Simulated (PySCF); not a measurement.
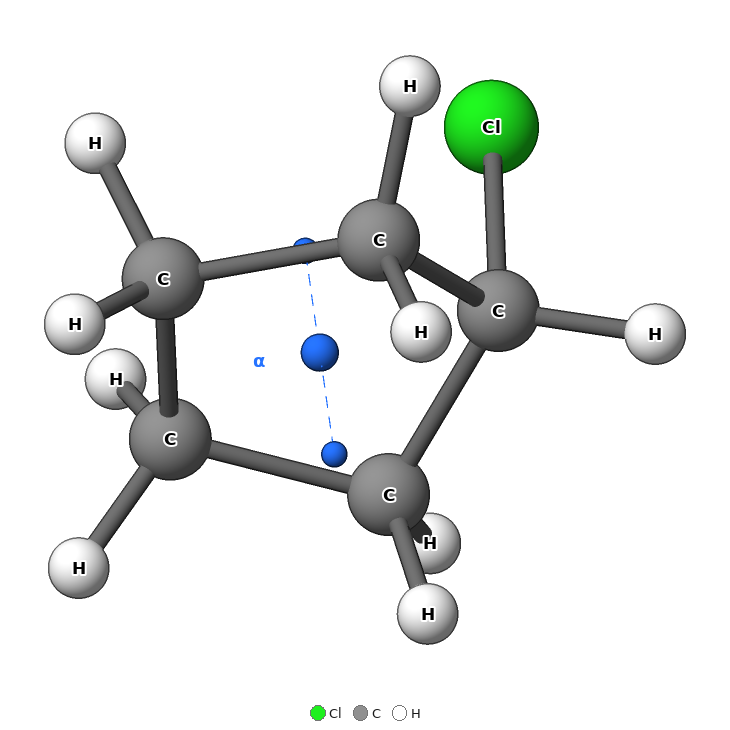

The small points mark where nucleus-independent chemical shifts (NICS) were computed: at the centre of each lettered ring and 1 Å above and below it. Computed geometry: PBE0-D3(BJ)/def2-SVP optimisation. No frequency run is at hand to confirm it as a minimum. Properties computed with GIAO PBE0/pcSseg-1 NMR shielding, non-relativistic, gas phase (PySCF 2.14.0).

Give NICS(0), NICS(1) and the out-of-plane component NICS(1)zz for each ring (means of the two sides).

```tsv
ring	members	NICS(0)	NICS(1)	NICS(1)zz
α	C5	−5.3	−4.3	−6.7
```

Values in ppm.

### What do the values say about the ring currents?

Ring α: weak, as in a non-aromatic ring. NICS is one index among several.

Run time: the PBE0/pcSseg-1 NMR shielding run behind this (15 atoms in its input) needed 24 s (wall time) on one thread of Arm Neoverse N1, with a peak memory of 0.83 GiB. The host was shared with other jobs.
